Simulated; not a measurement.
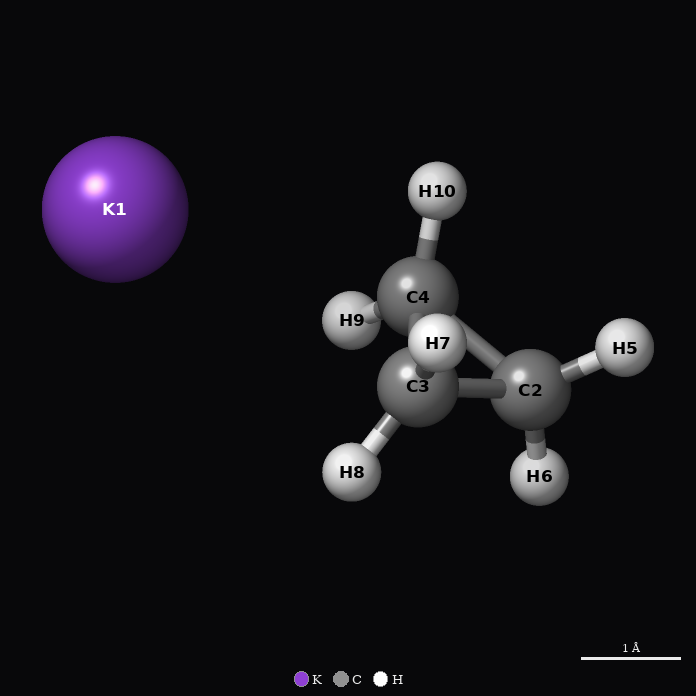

The atoms are numbered. Charge +1, singlet. The geometry was computed by an optimisation with PBE-D4/def2-SVP. No frequency run is at hand to confirm it as a minimum.

Give the bond lengths.

```json
{"bond": "C2–C3", "length (Å)": "1.506"}
{"bond": "C2–C4", "length (Å)": "1.506"}
{"bond": "C2–H5", "length (Å)": "1.100"}
{"bond": "C2–H6", "length (Å)": "1.100"}
{"bond": "C3–C4", "length (Å)": "1.533"}
{"bond": "C3–H7", "length (Å)": "1.103"}
{"bond": "C3–H8", "length (Å)": "1.103"}
{"bond": "C4–H9", "length (Å)": "1.103"}
{"bond": "C4–H10", "length (Å)": "1.103"}
```

The run behind this (10 atoms in its input) needed 7.5 s on 4 threads of Intel Xeon Platinum 8488C. The host was shared, so the time is rough. The program was a development build.
